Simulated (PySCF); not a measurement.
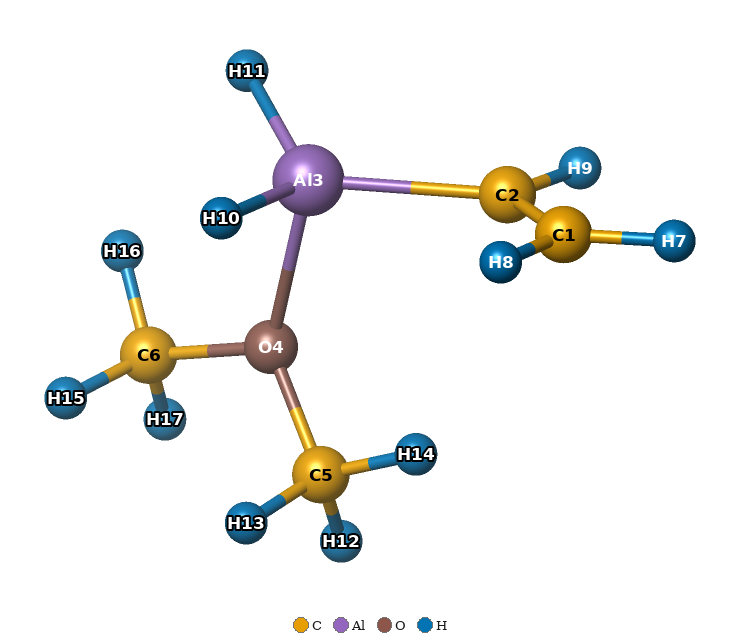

Numbered structure. Computed geometry: PBE0-D3(BJ)/def2-SVP optimisation. No frequency run is at hand to confirm it as a minimum.

Estimate the angles C1–C2–Al3, C1–C2–H9, C2–C1–H7, C2–C1–H8, C2–Al3–O4, C2–Al3–H10, Al3–O4–C5, Al3–O4–C6, O4–Al3–H11, O4–C5–H13, O4–C5–H14, C5–O4–C6.

```tsv
angle	degrees
C1–C2–Al3	122.2
C1–C2–H9	115.5
C2–C1–H7	123.3
C2–C1–H8	121.6
C2–Al3–O4	101.0
C2–Al3–H10	114.2
Al3–O4–C5	118.5
Al3–O4–C6	119.5
O4–Al3–H11	97.1
O4–C5–H13	110.4
O4–C5–H14	107.0
C5–O4–C6	114.3
```

Time and hardware: the PBE0-D3(BJ)/def2-SVP geometry optimisation behind this (17 atoms in its input) took 2 min of wall time on one thread (processor not recorded).
